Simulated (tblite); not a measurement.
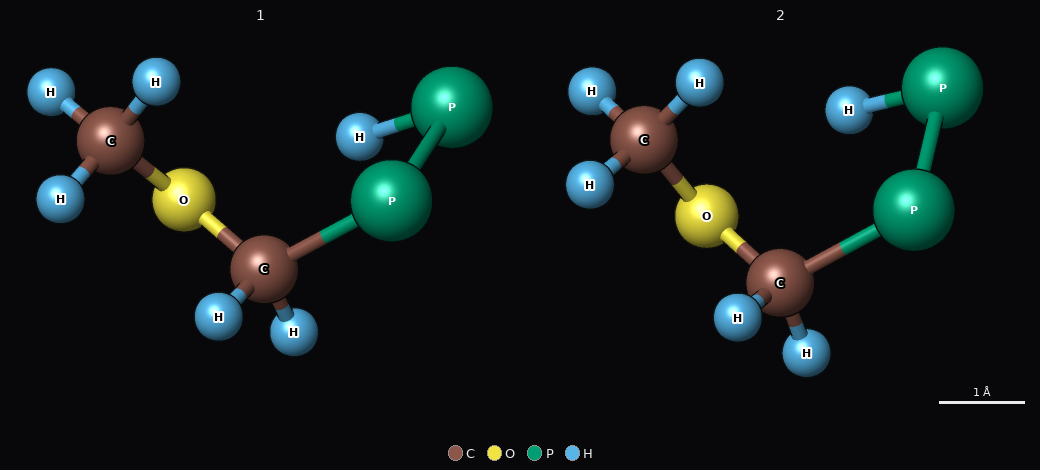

Two geometries of C$_{2}$H$_{6}$OP$_{2}$, drawn at one scale. One is the start of a relaxation, the other its converged end. The picture is a ball-and-stick view, seen at a tilt.

Theory: GFN2-xTB geometry optimisation, gas phase in tblite. 

Q: Which one is relaxed?

A: Structure 2 is the relaxed one. The energy falls by 0.343 eV in 64 geometry steps. The largest move after the best rigid fit is that of an H atom, 0.53 Å. Largest moves by element: H 0.53 Å, P 0.46 Å, O 0.20 Å, C 0.19 Å. Among the contacts that change: P–P 2.172 → 2.024 Å, C–O 1.453 → 1.396 Å, H–P 1.433 → 1.403 Å, C–P 1.881 → 1.901 Å. Among the angles between lasting bonds that change: C–P–P 99.1° → 104.5°, O–C–P 119.1° → 115.8°, H–C–H 105.4° → 108.4°. Groups turn about C–P by about 25°. The run took 0.23 s on 1 thread of Intel(R) Xeon(R) 6975P-C, with other jobs on the host.
